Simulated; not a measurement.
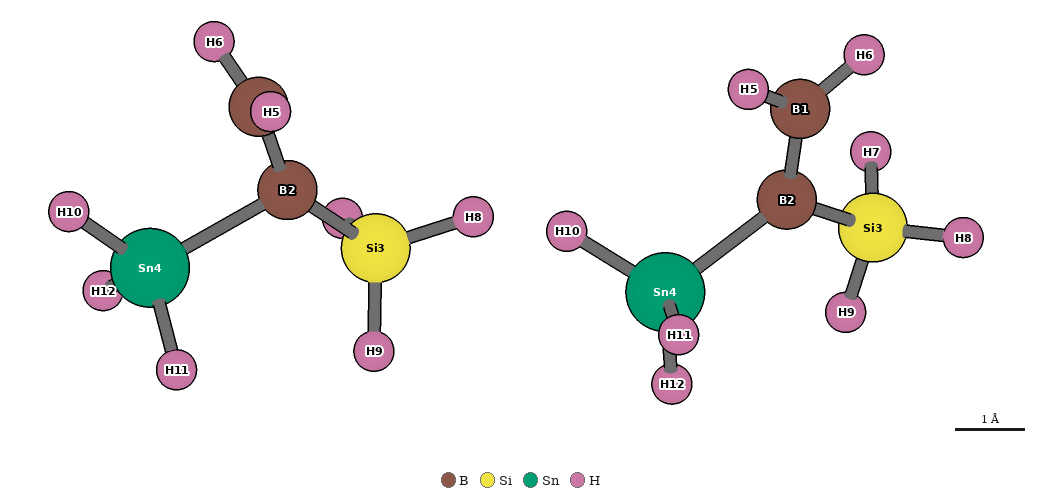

Two geometries of B₂SnSiH₈, drawn at one scale. One is the start of a relaxation, the other its converged end. A ball-and-stick model, seen from a free direction.

Level of theory: RKS r2SCAN-D4/def2-SVP. (no spin polarisation; force threshold 0.02 eV/Å; at most 50 steps)

Question: Which geometry has the lower energy?

Answer: The left one is the relaxed one. The run was meant to prepare an end point of a later path (hydrogen shift) calculation, from a guessed geometry; whether the relaxed structure still is that end point isn't judged here. After 25 geometry steps the energy has fallen by 1.620 eV. Largest force component: 3.1 eV/Å at the start, 0.015 eV/Å at the end. The atom that moves furthest after the best rigid fit is H6 (1.91 Å). Largest moves by element: H 1.91 Å, Si 0.45 Å, Sn 0.36 Å, B 0.33 Å. Among the contacts that change: Sn4–H11 1.804 → 1.715 Å, Si3–H8 1.409 → 1.495 Å, B2–Si3 1.921 → 1.995 Å, B2–Sn4 2.241 → 2.314 Å. Among the angles between lasting bonds that change: B1–B2–Si3 119.8° → 150.5°, B1–B2–Sn4 120.4° → 93.3°, B2–Sn4–H10 109.9° → 116.1°. Among other motions, groups turn about B1–B2 by about 85°, B2–Sn4 by about 55°, B2–Si3 by about 35°.

The r2SCAN-D4/def2-SVP relaxation behind this (12 atoms in its input) needed 2 min of wall time on 2 threads of Intel Xeon Platinum 8259CL (Skylake/Cascade Lake), with a peak memory of 0.2 GiB. Command: `dft run input.yaml --threads 2 --pin off --max-ram 3072MiB --backend cpu --events-out ev --progress --plain --runs-dir out`. The host was shared, and the program was a development build.
